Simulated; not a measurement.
**KSrScWO6: complex band structure**

Wanted: the relaxed cell of KSrScWO6, its band edges and its decay constants. It is built by putting Sc for Y in the KSrYWO6 structure of space group F-43m, with the volume rescaled by atomic radii. The parent structure comes from the Materials Project.

Calculated with an electronic-structure code; LDA DFT, plane waves, PAW files, in the first sound run; inputs show where later runs differ.

The structure was built from a prototype and need not be the compound's stable phase.

### Step 1. Set-up

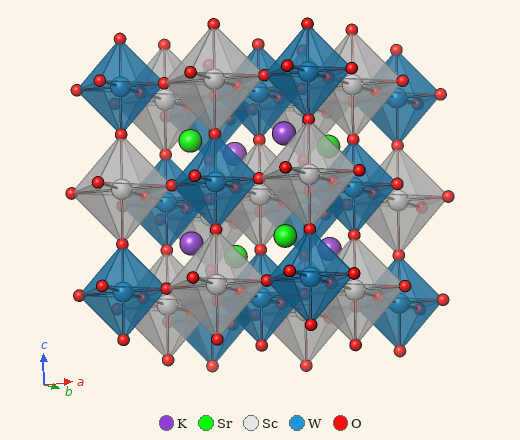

The starting structure, seen slightly off an axis (potassium purple, strontium green, scandium white, tungsten blue, oxygen red). This picture shows the conventional cell, with its axes. Some periodic images of atoms are drawn too.

### Step 2. Relaxing the new crystal

The substituted atoms don't fit the parent's cell, so cell and atoms relax together. A small smearing keeps the run stable in case the gap closes on the way.

input.yaml

```yaml
crystal:
  lattice:
    - [0.0, 4.1430834295, 4.1430834295]
    - [4.1430834295, 0.0, 4.1430834295]
    - [4.1430834295, 4.1430834295, 0.0]
  atoms:
    - { symbol: K, position: [0.75, 0.75, 0.75] }
    - { symbol: Sr, position: [0.25, 0.25, 0.25] }
    - { symbol: Sc, position: [0.5, 0.5, 0.5] }
    - { symbol: W, position: [0.0, 0.0, 0.0] }
    - { symbol: O, position: [0.76724227, 0.23275773, 0.23275773] }
    - { symbol: O, position: [0.23275773, 0.76724227, 0.76724227] }
    - { symbol: O, position: [0.23275773, 0.76724227, 0.23275773] }
    - { symbol: O, position: [0.76724227, 0.23275773, 0.76724227] }
    - { symbol: O, position: [0.23275773, 0.23275773, 0.76724227] }
    - { symbol: O, position: [0.76724227, 0.76724227, 0.23275773] }
kpoints:
  mp_grid: { grid: [4, 4, 4] }
scf:
  occupations: { method: gaussian, width: 0.03 }
hamiltonian:
  xc: lda
output:
  forces: true
  stress: true
relax:
  f_tol: 0.02
  max_steps: 60
  cell: {}
```

Launch:

```bash
$ dft run input.yaml --threads 2 --pin off --max-ram 4096MiB --backend cpu --events-out ev --progress --plain --runs-dir out
```

Numbers of over 12 decimals in the logs are rounded to 6 here.

Log:

```text
Engine: dft, aarch64-unknown-linux-gnu
Pseudopotentials: kind: paw
Pseudopotential: K, paw, valence charge 9, recommended cutoff 420 eV (normal), K.paw
Pseudopotential: Sr, paw, valence charge 10, recommended cutoff 420 eV (normal), Sr.paw
Pseudopotential: Sc, paw, valence charge 11, recommended cutoff 420 eV (normal), Sc.paw
Pseudopotential: W, paw, valence charge 14, recommended cutoff 420 eV (normal), W.paw
Pseudopotential: O, paw, valence charge 6, recommended cutoff 420 eV (normal), O.paw
Functional definition: SPW92
  exchange = slater_x
  correlation = pw_c
Crystal: 10 atoms, lattice volume = 142.233 Å³
Basis set: ecut = 420 eV, 2733 PW (Γ)
Bands: 50, of which v1, the nominal top of the filled ones, is band 40 counted from 1 (39 counted from 0)
Symmetry: 24 space group operations
Space group: F-43m (ITA 216), of the structure as read, at distance tolerance 5.2e-5 Å
k-points: 8 of 64 (time reversal used)
Non-local potential: K, projectors of the file, l = 0: 3, l = 1: 2, l = 2: 2
Non-local potential: Sr, projectors of the file, l = 0: 3, l = 1: 2, l = 2: 2
Non-local potential: Sc, projectors of the file, l = 0: 3, l = 1: 2, l = 2: 3, l = 3: 1
Non-local potential: W, projectors of the file, l = 0: 3, l = 1: 2, l = 2: 2, l = 3: 1
Non-local potential: O, projectors of the file, l = 0: 2, l = 1: 2, l = 2: 1
PAW form: soft (Blöchl's): semilocal exchange-correlation on the pseudo side does not see the compensation charge
PAW frozen core: K, regenerated for the run's functional, and the local potential with it (the file was generated under x = pbe(κ = 0.804, μ = 0.219515), c = pbe(β = 0.066725))
PAW frozen core: Sr, regenerated for the run's functional, and the local potential with it (the file was generated under x = pbe(κ = 0.804, μ = 0.219515), c = pbe(β = 0.066725))
PAW frozen core: Sc, regenerated for the run's functional, and the local potential with it (the file was generated under x = pbe(κ = 0.804, μ = 0.219515), c = pbe(β = 0.066725))
PAW frozen core: W, regenerated for the run's functional, and the local potential with it (the file was generated under x = pbe(κ = 0.804, μ = 0.219515), c = pbe(β = 0.066725))
PAW frozen core: O, regenerated for the run's functional, and the local potential with it (the file was generated under x = pbe(κ = 0.804, μ = 0.219515), c = pbe(β = 0.066725))
PAW one-centre angular grid: K, 110 points (default); XC on 64 Gauss nodes
PAW one-centre angular grid: Sr, 110 points (default); XC on 64 Gauss nodes
PAW one-centre angular grid: Sc, 590 points (default); XC on 64 Gauss nodes
PAW one-centre angular grid: W, 590 points (default); XC on 64 Gauss nodes
PAW one-centre angular grid: O, 110 points (default); XC on 64 Gauss nodes
Initial density: superposition of atomic densities (neutral atoms: chi_scale 0, normalization atom), corrected by the library's trained network
Initial wavefunctions: pseudopotential atomic-orbital guess
Functional: x = slater, c = lda
SCF iter   1: F=—  HF=-20503.458750 eV  |F-HF|=—  |Δ(HF+E_count)|=         —  Δρ=1.81e-2  dr2=4.48e-1  ethr=1.77e-3  ⟨swp⟩=8.5  Hψ=1844  notcnv=0  defer=1
preconditioner: auto → Resta (q_TF=auto, 2.479 Å⁻¹)  ε∞=5.1  [insulator: Δε(μ)=1.923 eV  Ē_g=11.907 eV  σ=0.030 eV  W_gap=1.00  n_scr=26 (ndim 8)  ℏωp=24.1 eV  f_vac=0.016  D(μ)=0.00/eV (n_scr^D=0)  ε∞_Penn≈5.1]
SCF iter   2: F=—  HF=-20503.370825 eV  |F-HF|=—  |Δ(HF+E_count)|=   8.79e-2  Δρ=7.32e-3  dr2=5.59e-2  ethr=5.60e-4  ⟨swp⟩=2.4  Hψ=718  notcnv=0  defer=24
SCF iter   3: F=—  HF=-20503.358820 eV  |F-HF|=—  |Δ(HF+E_count)|=   1.20e-2  Δρ=2.53e-3  dr2=7.12e-3  ethr=6.99e-5  ⟨swp⟩=2.1  Hψ=601  notcnv=0  defer=24
SCF iter   4: F=—  HF=-20503.356706 eV  |F-HF|=—  |Δ(HF+E_count)|=   2.11e-3  Δρ=4.09e-4  dr2=2.52e-4  ethr=8.90e-6  ⟨swp⟩=2.0  Hψ=696  notcnv=0  defer=24
SCF iter   5: F=—  HF=-20503.356687 eV  |F-HF|=—  |Δ(HF+E_count)|=   1.98e-5  Δρ=1.02e-4  dr2=2.10e-5  ethr=3.15e-7  ⟨swp⟩=2.1  Hψ=526  notcnv=0  defer=24
SCF iter   6: F=—  HF=-20503.356673 eV  |F-HF|=—  |Δ(HF+E_count)|=   1.37e-5  Δρ=3.36e-5  dr2=2.44e-6  ethr=2.63e-8  ⟨swp⟩=2.0  Hψ=651  notcnv=0  defer=24
SCF iter   7: F=—  HF=-20503.356673 eV  |F-HF|=—  |Δ(HF+E_count)|=   1.35e-7  Δρ=9.38e-6  dr2=1.85e-7  ethr=3.05e-9  ⟨swp⟩=2.2  Hψ=585  notcnv=0  defer=24
SCF iter   8: F=-20503.356673 eV  HF=-20503.356673 eV  |F-HF|=4.42e-9  |Δ(HF+E_count)|=   4.03e-8  Δρ=2.40e-6  dr2=1.19e-8  ethr=1.25e-10  ⟨swp⟩=4.8  Hψ=1374  notcnv=0
SCF 1 converged in 8 iterations: F = -20503.356673 eV  dr2 = 1.19e-8
  greatest PAW one-centre occupation: 1.000 electrons in one spin orbital (limit 2), on the W atom at site 3 (counted from 0), in its partial waves of l = 0
relax step   1: F+E_penalty+E_count = -20503.35667272 eV  Δ(F+E_penalty+E_count) = +0.000e0 eV  max|allowed force component| = 9.318e-1 eV/Å  Δτ_max = 0.0000 Å  P = -15.177 GPa  Ω = 142.233 Å³  (8 SCF iters, dr2 threshold 1.00e-7 eV, accepted)
Crystal: 10 atoms, lattice volume = 122.432 Å³
Basis set: ecut = 420 eV, 2421 PW (Γ)
Initial density: handed on by an earlier stage of this run
Initial wavefunctions: those handed on with the density
iter 1 solved again at ethr=1.25e-3 eV; its pass at ethr=3.10e-3 eV (dr2=9.98e-1 eV) is discarded
SCF iter   1: F=—  HF=-20504.821513 eV  |F-HF|=—  |Δ(HF+E_count)|=         —  Δρ=2.01e-2  dr2=9.94e-1  ethr=1.25e-3  ⟨swp⟩=1.4  Hψ=2134  notcnv=0
preconditioner: auto → Resta (q_TF=auto, 2.542 Å⁻¹)  ε∞=4.3  [insulator: Δε(μ)=2.405 eV  Ē_g=15.202 eV  σ=0.030 eV  W_gap=1.00  n_scr=26 (ndim 8)  ℏωp=27.7 eV  f_vac=0.000  D(μ)=0.00/eV (n_scr^D=0)  ε∞_Penn≈4.3]
SCF iter   2: F=—  HF=-20504.606197 eV  |F-HF|=—  |Δ(HF+E_count)|=   2.15e-1  Δρ=7.50e-3  dr2=6.83e-2  ethr=1.24e-3  ⟨swp⟩=3.6  Hψ=726  notcnv=0  defer=3
SCF iter   3: F=—  HF=-20504.589891 eV  |F-HF|=—  |Δ(HF+E_count)|=   1.63e-2  Δρ=3.59e-3  dr2=1.85e-2  ethr=8.54e-5  ⟨swp⟩=2.2  Hψ=522  notcnv=0  defer=29
SCF iter   4: F=—  HF=-20504.583533 eV  |F-HF|=—  |Δ(HF+E_count)|=   6.36e-3  Δρ=6.91e-4  dr2=6.87e-4  ethr=2.31e-5  ⟨swp⟩=2.2  Hψ=733  notcnv=0  defer=29
SCF iter   5: F=—  HF=-20504.583381 eV  |F-HF|=—  |Δ(HF+E_count)|=   1.52e-4  Δρ=1.77e-4  dr2=5.69e-5  ethr=8.59e-7  ⟨swp⟩=2.0  Hψ=513  notcnv=0  defer=29
SCF iter   6: F=—  HF=-20504.583363 eV  |F-HF|=—  |Δ(HF+E_count)|=   1.82e-5  Δρ=3.85e-5  dr2=3.05e-6  ethr=7.11e-8  ⟨swp⟩=2.0  Hψ=505  notcnv=0  defer=29
SCF iter   7: F=-20504.583362 eV  HF=-20504.583362 eV  |F-HF|=7.98e-8  |Δ(HF+E_count)|=   1.25e-6  Δρ=9.56e-6  dr2=1.21e-7  ethr=1.25e-9  ⟨swp⟩=5.0  Hψ=1441  notcnv=0
SCF 2 converged in 7 iterations: F = -20504.583362 eV  dr2 = 1.21e-7
[...]
SCF iter   2: F=—  HF=-20504.590398 eV  |F-HF|=—  |Δ(HF+E_count)|=   4.60e-3  Δρ=1.41e-3  dr2=6.02e-3  ethr=3.06e-5  ⟨swp⟩=3.2  Hψ=620  notcnv=0
SCF iter   3: F=—  HF=-20504.588929 eV  |F-HF|=—  |Δ(HF+E_count)|=   1.47e-3  Δρ=2.99e-4  dr2=1.61e-4  ethr=7.52e-6  ⟨swp⟩=3.0  Hψ=619  notcnv=0
SCF iter   4: F=—  HF=-20504.588881 eV  |F-HF|=—  |Δ(HF+E_count)|=   4.82e-5  Δρ=8.09e-5  dr2=1.06e-5  ethr=2.01e-7  ⟨swp⟩=2.0  Hψ=537  notcnv=0
iter 5 did not close the SCF: its close was put off for the readings that it lacked (scf_convergence_deferred on its scf_iter line)
SCF iter   5: F=-20504.588878 eV  HF=-20504.588878 eV  |F-HF|=3.43e-7  |Δ(HF+E_count)|=   2.68e-6  Δρ=1.26e-5  dr2=5.41e-7  ethr=1.33e-8  ⟨swp⟩=2.1  Hψ=524  notcnv=0
SCF iter   6: F=-20504.588878 eV  HF=-20504.588878 eV  |F-HF|=1.42e-8  |Δ(HF+E_count)|=   2.13e-7  Δρ=3.63e-6  dr2=2.41e-8  ethr=6.76e-10  ⟨swp⟩=2.9  Hψ=1425  notcnv=0
SCF 3 converged in 6 iterations: F = -20504.588878 eV  dr2 = 2.41e-8
relax step   3: F+E_penalty+E_count = -20504.58887800 eV  Δ(F+E_penalty+E_count) = -5.516e-3 eV  max|allowed force component| = 5.936e-2 eV/Å  Δτ_max = 0.0083 Å  P = -0.745 GPa  Ω = 125.133 Å³  energy of the carried Pulay correction = +7.641e-2 eV  (6 SCF iters, dr2 threshold 1.00e-6 eV, accepted)
[...]
relax step   4: F+E_penalty+E_count = -20504.59355117 eV  Δ(F+E_penalty+E_count) = -4.673e-3 eV  max|allowed force component| = 3.247e-3 eV/Å  Δτ_max = 0.0024 Å  P = -0.021 GPa  Ω = 124.542 Å³  energy of the carried Pulay correction = +7.923e-2 eV  (6 SCF iters, dr2 threshold 1.00e-6 eV, accepted)
[...]
relax step   5: F+E_penalty+E_count = -20504.55187035 eV  Δ(F+E_penalty+E_count) = +4.168e-2 eV  max|allowed force component| = 4.479e-3 eV/Å  Δτ_max = 0.0000 Å  P = -0.640 GPa  Ω = 124.542 Å³  stress off target by 6.40e-1 GPa  SCF on the basis re-selected at this cell (its energy is not comparable with the rows above)  (6 SCF iters)
[...]
relax step   6: F+E_penalty+E_count = -20504.55494032 eV  Δ(F+E_penalty+E_count) = -3.070e-3 eV  max|allowed force component| = 3.209e-3 eV/Å  Δτ_max = 0.0011 Å  P = +0.010 GPa  Ω = 124.084 Å³  energy of the carried Pulay correction = +2.163e-3 eV  (6 SCF iters, dr2 threshold 1.00e-6 eV, accepted)
iter 1 solved again at ethr=2.95e-7 eV; its pass at ethr=3.10e-3 eV (dr2=2.36e-4 eV) is discarded
SCF iter   1: F=—  HF=-20504.552614 eV  |F-HF|=—  |Δ(HF+E_count)|=         —  Δρ=3.92e-5  dr2=3.05e-7  ethr=2.95e-7  ⟨swp⟩=4.1  Hψ=2931  notcnv=0
preconditioner: auto → Resta (q_TF=auto, 2.536 Å⁻¹)  ε∞=4.3  [insulator: Δε(μ)=2.293 eV  Ē_g=15.173 eV  σ=0.030 eV  W_gap=1.00  n_scr=26 (ndim 8)  ℏωp=27.5 eV  f_vac=0.004  D(μ)=0.00/eV (n_scr^D=0)  ε∞_Penn≈4.3]
SCF iter   2: F=—  HF=-20504.552629 eV  |F-HF|=—  |Δ(HF+E_count)|=   1.55e-5  Δρ=1.80e-5  dr2=5.47e-8  ethr=3.82e-10  ⟨swp⟩=3.2  Hψ=872  notcnv=0
SCF iter   3: F=—  HF=-20504.552630 eV  |F-HF|=—  |Δ(HF+E_count)|=   1.21e-8  Δρ=4.82e-6  dr2=3.95e-9  ethr=6.84e-11  ⟨swp⟩=1.0  Hψ=400  notcnv=0
iter 4 did not close the SCF: its close was put off for the readings that it lacked (scf_convergence_deferred on its scf_iter line)
SCF iter   4: F=-20504.552630 eV  HF=-20504.552630 eV  |F-HF|=3.27e-11  |Δ(HF+E_count)|=  9.42e-10  Δρ=1.61e-7  dr2=4.88e-11  ethr=4.94e-12  ⟨swp⟩=1.9  Hψ=516  notcnv=0
iter 5 did not close the SCF: its close was put off for the readings that it lacked (scf_convergence_deferred on its scf_iter line)
SCF iter   5: F=-20504.552630 eV  HF=-20504.552630 eV  |F-HF|=7.28e-12  |Δ(HF+E_count)|=  2.18e-11  Δρ=6.61e-8  dr2=6.62e-12  ethr=1.00e-12  ⟨swp⟩=1.0  Hψ=400  notcnv=0
iter 6 did not close the SCF: its close was put off for the readings that it lacked (scf_convergence_deferred on its scf_iter line)
SCF iter   6: F=-20504.552630 eV  HF=-20504.552630 eV  |F-HF|=0.00e0  |Δ(HF+E_count)|=    0.00e0  Δρ=2.44e-8  dr2=5.88e-13  ethr=1.00e-12  ⟨swp⟩=1.0  Hψ=400  notcnv=0
iter 7 did not close the SCF: its close was put off for the readings that it lacked (scf_convergence_deferred on its scf_iter line)
SCF iter   7: F=-20504.552630 eV  HF=-20504.552630 eV  |F-HF|=3.64e-12  |Δ(HF+E_count)|=  7.28e-12  Δρ=7.38e-9  dr2=7.32e-14  ethr=1.00e-12  ⟨swp⟩=1.0  Hψ=400  notcnv=0
SCF iter   8: F=-20504.552630 eV  HF=-20504.552630 eV  |F-HF|=7.28e-12  |Δ(HF+E_count)|=    0.00e0  Δρ=1.82e-9  dr2=5.25e-15  ethr=1.00e-12  ⟨swp⟩=2.1  Hψ=1000  notcnv=0
SCF 7 converged in 8 iterations: F = -20504.552630 eV  dr2 = 5.25e-15
relax step   7: F+E_penalty+E_count = -20504.55262951 eV  Δ(F+E_penalty+E_count) = +2.311e-3 eV  max|allowed force component| = 3.047e-3 eV/Å  Δτ_max = 0.0000 Å  P = -0.010 GPa  Ω = 124.084 Å³  stress off target by 9.73e-3 GPa  SCF on the basis re-selected at this cell (its energy is not comparable with the rows above)  (8 SCF iters)
basis re-selected at this cell: Δ(F+E_penalty+E_count) = +2.311e-3 eV, ΔP = -0.019 GPa vs the last step (what re-selecting the basis moved, of the pressure what is left beyond the Pulay correction that the steps carried, after the strain that the cell walked since its last selection, with what the two solves' SCF thresholds leave and, on support functions, any second-order correction that the steps lacked; it is no m [...]
SCF converged after 8 iterations
Free energy (F): -20504.552630 eV
Harris-Foulkes:  -20504.552630 eV  (|F-HF|=7.28e-12)
Internal energy: -20504.552630 eV  (E = F + TS)
E sigma→0 (E₀):  -20504.552630 eV
Fermi energy:    10.122654 eV
--- Per-component energies (eV) ---
  E_band       = -467.296876
  E_kinetic    = 2265.003472
  E_local      = -4771.812814  (includes V_loc(G=0)·N_el)
  E_nonlocal   = 605.301181
  E_hartree    = 1615.844910
  E_xc         = -1113.070054
  E_vxc        = -1259.136635  (∫ρ·V_xc dr)
  E_paw        = -13439.944112  (= ΣΔE_a)
  E_vpaw       = -538.356996  (= ΣTr[D̂ρ^β])
  E_aug_tail   = 0.015095  (compensation charges beyond the density's cutoff)
  E_ewald      = -5667.611547
  E_core_change = 1.721240  (= ΣΔE_core)
  E_smearing   = -0.000000  (= −TS)
  E_closure    = -0.000000  (closes the sum)
  Σ components = -20504.552630   (vs F -20504.552630, Δ=0.00e0)
--- Forces (eV/Å), atoms counted from 1 ---
  atom   1  K      0.00000000    -0.00000000    -0.00000000
  atom   2  Sr    -0.00000000     0.00000000     0.00000000
  atom   3  Sc    -0.00000000    -0.00000000    -0.00000000
  atom   4  W     -0.00000000    -0.00000000    -0.00000000
  atom   5  O     -0.00304689     0.00000000     0.00000000
  atom   6  O      0.00304689    -0.00000000     0.00000000
  atom   7  O      0.00000000    -0.00304689    -0.00000000
  atom   8  O     -0.00000000     0.00304689    -0.00000000
  atom   9  O      0.00000000     0.00000000    -0.00304689
  atom  10  O     -0.00000000    -0.00000000     0.00304689
  max |Σ_I F_I| component: 3.18e-18 eV/Å
--- Stress (GPa, compression-positive) ---
       -0.009734      -0.000000      -0.000000
       -0.000000      -0.009734       0.000000
       -0.000000       0.000000      -0.009734
  P = ⅓ Tr σ = -0.0097 GPa (-0.097 kbar)
--- Relaxed structure (5 steps of the walk, 5 accepted, 2 SCFs on fresh bases) ---
  F+E_penalty+E_count = -20504.55262951 eV   max|allowed force component| = 3.047e-3 eV/Å   (the final SCF, on the basis selected at the relaxed cell)
  cell:  # Å, volume = 124.0838 Å³
    - [0, 3.958782, 3.958782]
    - [3.958782, 0, 3.958782]
    - [3.958782, 3.958782, 0]
  atoms:
    - { symbol: K, position: [0.750000, 0.750000, 0.750000] }
    - { symbol: Sr, position: [0.25, 0.25, 0.25] }
    - { symbol: Sc, position: [0.5, 0.5, 0.5] }
    - { symbol: W, position: [-1.282279426803639e-19, 1.648644977318976e-19, 1.7009829131068788e-19] }
    - { symbol: O, position: [0.759421, 0.240579, 0.240579] }
    - { symbol: O, position: [0.240579, 0.759421, 0.759421] }
    - { symbol: O, position: [0.240579, 0.759421, 0.240579] }
    - { symbol: O, position: [0.759421, 0.240579, 0.759421] }
    - { symbol: O, position: [0.240579, 0.240579, 0.759421] }
    - { symbol: O, position: [0.759421, 0.759421, 0.240579] }
```

It took 14 s on 2 threads of Arm Neoverse V2, shared host; peak memory 0.41 GiB; 27 s of CPU time.

Relaxation path:

```
step  energy less that of the first step (eV)  largest force component (eV/Å)  pressure (GPa)  volume (Å³)
   1                                   0.0000                          0.9318          -15.18       142.23
   2                                  -1.2267                          0.0837            2.96       122.43
   3                                  -1.2322                          0.0594           -0.75       125.13
   4                                  -1.2369                          0.0032           -0.02       124.54
  5*                                  -1.1952                          0.0045           -0.64       124.54
   6                                  -1.1983                          0.0032            0.01       124.08
  7*                                  -1.1960                          0.0030           -0.01       124.08
```

Relaxation steps marked * repeat the geometry before them on a plane-wave basis chosen anew for their cell, so energy and pressure can jump there.

Forces are held to the 24 operations that the run works with; a distortion that breaks them can't arise in this run.

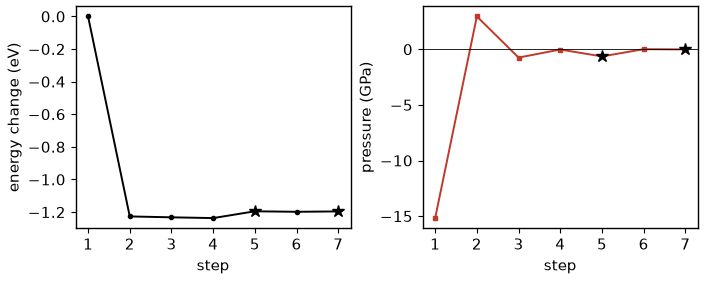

Energy and pressure along the relaxation. Stars mark steps on a basis chosen anew.

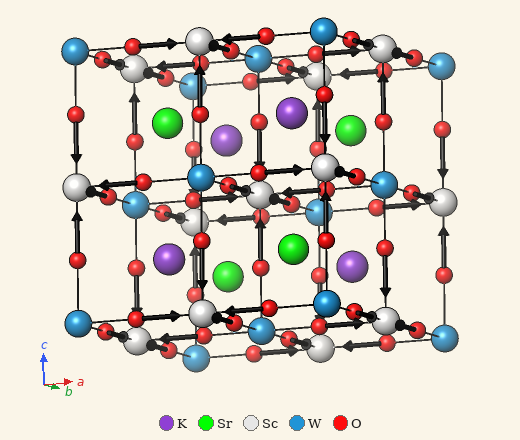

Displacements in the relaxation, exaggerated, measured against the changing cell; the longest in the cell stands for 0.06 Å. Some periodic images of atoms are drawn too.

```
conventional cell, symmetrised  before  after   change
                         a (Å)   8.286  7.918   -4.4 %
                         b (Å)   8.286  7.918   -4.4 %
                         c (Å)   8.286  7.918   -4.4 %
              volume (Å³/atom)   14.22  12.41  -12.8 %
```

The atoms that moved most (Å, as changes of fractional coordinates times the final cell):

```
atom      dx      dy      dz  length
  O9   0.000   0.000   0.062   0.062
  O7   0.000   0.062   0.000   0.062
  O5   0.062   0.000   0.000   0.062
  O8   0.000  -0.062   0.000   0.062
 O10   0.000   0.000  -0.062   0.062
  O6  -0.062   0.000   0.000   0.062
```

The relaxed structure:

```cif
data_structure
_symmetry_space_group_name_H-M 'P 1'
_symmetry_Int_Tables_number 1
_cell_length_a 5.5986
_cell_length_b 5.5986
_cell_length_c 5.5986
_cell_angle_alpha 60.000
_cell_angle_beta 60.000
_cell_angle_gamma 60.000
_cell_volume 124.08
loop_
_atom_site_label
_atom_site_type_symbol
_atom_site_fract_x
_atom_site_fract_y
_atom_site_fract_z
_atom_site_occupancy
K1 K 0.75000 0.75000 0.75000 1
Sr2 Sr 0.25000 0.25000 0.25000 1
Sc3 Sc 0.50000 0.50000 0.50000 1
W4 W 0.00000 0.00000 0.00000 1
O5 O 0.75942 0.24058 0.24058 1
O6 O 0.24058 0.75942 0.75942 1
O7 O 0.24058 0.75942 0.24058 1
O8 O 0.75942 0.24058 0.75942 1
O9 O 0.24058 0.24058 0.75942 1
O10 O 0.75942 0.75942 0.24058 1
```

This step gave:

* free energy: -20504.5526 eV
* Fermi energy: 10.12 eV
* pressure: -0.009734 GPa

The largest force component on a free atom ends at 0.0030 eV/Å.

[end of part 1 of 3]

[Logs are printed without paths, hosts, clocks, repeated set-up lines and the standing remarks that a program may print on its own settings, such as how far it seeks lower states.]

[Hosts, paths, dates, database ids (printed as entryN), source tags and the programs' standing remarks are cut or masked in the printed files.]
